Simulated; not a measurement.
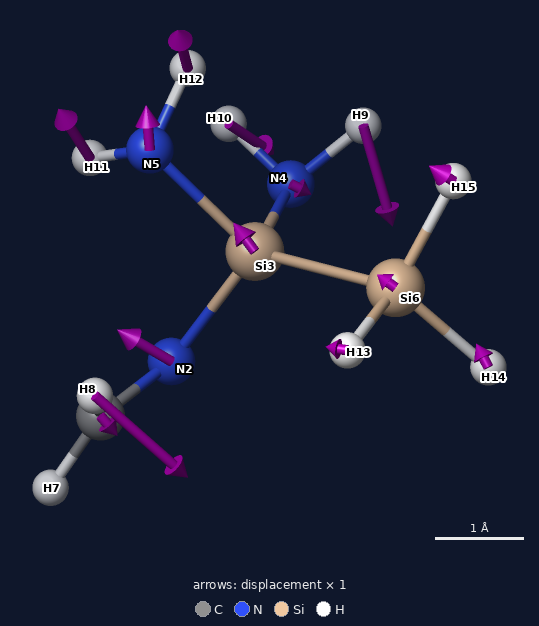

A relaxation of CH9N3Si2. The starting structure is drawn; purple arrows show the displacements, at their true length. The two geometries are superimposed by the best rigid fit.

The picture is a ball-and-stick view, seen at a tilt.

The run was meant to prepare an end point of a later path (inversion) calculation, from a guessed geometry; whether the relaxed structure still is that end point isn't judged here.

Method: RKS PBE-D4/6-31G. Set-up: no spin polarisation; force threshold 0.015 eV/Å; at most 40 steps.

### Which element moves most?

Hydrogen: up to 1.56 Å, against 0.79 Å for nitrogen.

### What did the optimiser do to the structure, and how much energy did it gain?

The energy falls by 2.903 eV in 21 accepted moves (26 points after the start). The largest force component goes from 4.7 to 0.0095 eV/Å. The line search rejected the trial steps at points 10, 15, 19, 21, 25 of the run, counted from 0. The forces were under the threshold at step 22 (counted from 0), but the run went on from there. The atom that moves furthest after the best rigid fit is an H atom (1.56 Å). Largest moves by element: H 1.56 Å, N 0.79 Å, Si 0.42 Å, C 0.31 Å. Some distances before and after: N–Si 1.715 → 1.841 Å, Si–Si 2.292 → 2.384 Å, H–N 1.099 → 1.016 Å, N–Si 1.704 → 1.766 Å. Among the angles between lasting bonds that change: N–Si–N 91.9° → 113.6°, Si–N–H 105.8° → 124.3°, Si–N–H 105.1° → 122.7°. Among other motions, groups turn about N–Si by about 80°.

Limits of the set-up: the basis has no polarisation functions, which atoms past neon need.

Time and hardware: the PBE-D4/6-31G relaxation behind this (15 atoms in its input) took 2.4 min of wall time on one thread of Arm Neoverse V2, with a peak memory of 0.14 GiB. The command was `dft run input.yaml --threads 1 --pin off --max-ram 2048MiB --backend cpu --events-out ev --progress --plain --runs-dir out`. The host was shared with other jobs. The program was a development build.
